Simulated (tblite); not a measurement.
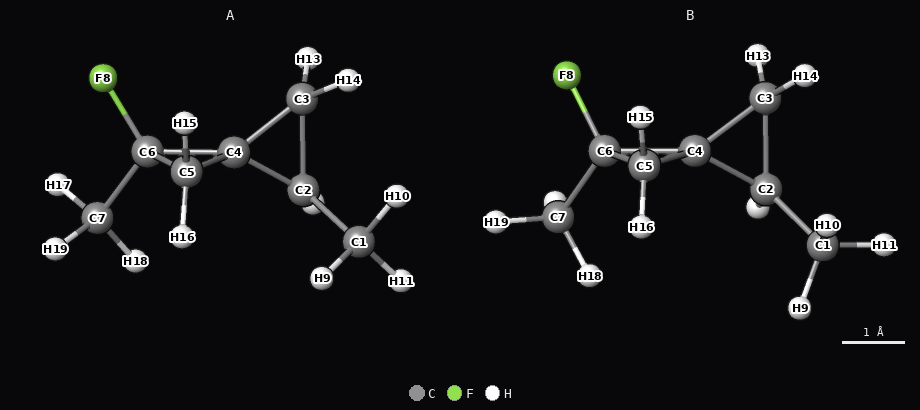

Two geometries of C7H11F, drawn at one scale. One is the start of a relaxation, the other its converged end. A ball-and-stick model, seen face on.

Method: tblite 0.8.0, GFN2-xTB geometry optimisation, gas phase. 

Question: Which geometry has the lower energy?

Answer: Structure B is the relaxed one. The energy falls by 81.6 kJ/mol in 97 geometry steps. An H atom moves most after the best rigid fit: 1.04 Å. Largest moves by element: H 1.04 Å, C 0.16 Å, F 0.15 Å. Some distances before and after: C–C 1.426 → 1.483 Å, C–H 1.122 → 1.080 Å, C–C 1.541 → 1.508 Å, C–C 1.457 → 1.488 Å. Among the angles between lasting bonds that change: C–C–H 128.3° → 116.9°, C–C–H 111.2° → 118.8°, C–C–C 112.7° → 119.8°. Groups turn about C–C by about 50°, C–C by about 40°.

The GFN2-xTB geometry optimisation behind this (19 atoms in its input) took 0.44 s of wall time on one thread of Intel Xeon 6975P-C, with a peak memory of 0.18 GiB. The host was shared with other jobs.
